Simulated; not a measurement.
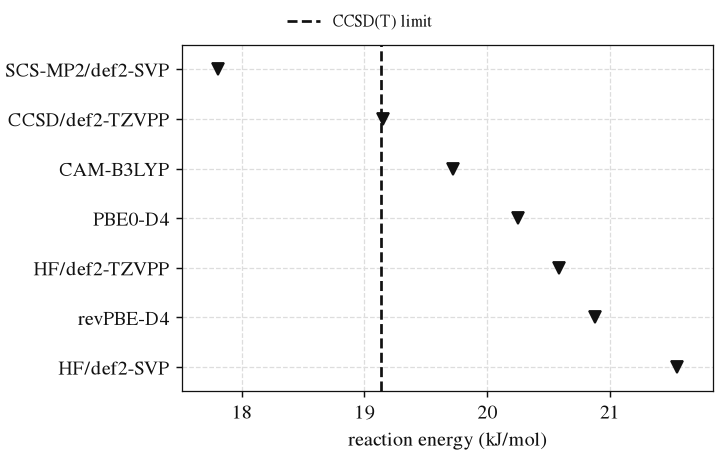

Electronic reaction energy of InN₂H₅ ([NH2][InH][NH2]) + CH₆O₃Sn ([CH3][Sn]([OH])([OH])[OH]) → CH₇InN₂ ([CH3][In]([NH2])[NH2]) + SnH₄O₃ ([OH][SnH]([OH])[OH]) (SMILES in brackets) at several levels (functionals in def2-TZVPP unless a basis is named), isolated molecules at PBE0-D4 triple-zeta geometries, minima by their frequencies, no zero-point or thermal terms. The line is frozen-core CCSD(T) at the basis limit (MP2 extrapolated from triple and quadruple zeta, plus CCSD(T) less MP2 in a smaller set). No dispersion term is added to CAM-B3LYP. The distance of SCS-MP2/def2-SVP, CCSD/def2-TZVPP and HF/def2-SVP to the limit includes basis error. Core potentials past Kr.

Q: What range do the values span, the line included?

A: From 17.8 kJ/mol (SCS-MP2/def2-SVP) to 21.5 kJ/mol (HF/def2-SVP).

Q: What do zero-point energy and temperature add?

A: Zero-point change −0.3 kJ/mol; at 298.15 K and 1 bar the CCSD(T) limit plus thermal terms gives an enthalpy of reaction of 19.2 and a free energy of 14.5 kJ/mol (harmonic PBE0-D4 modes, ideal gas).

Note: outer-core shells are correlated without core-valence functions, which makes the correlated values less sure; spin-orbit coupling is left out, and with In and Sn it can shift these values.
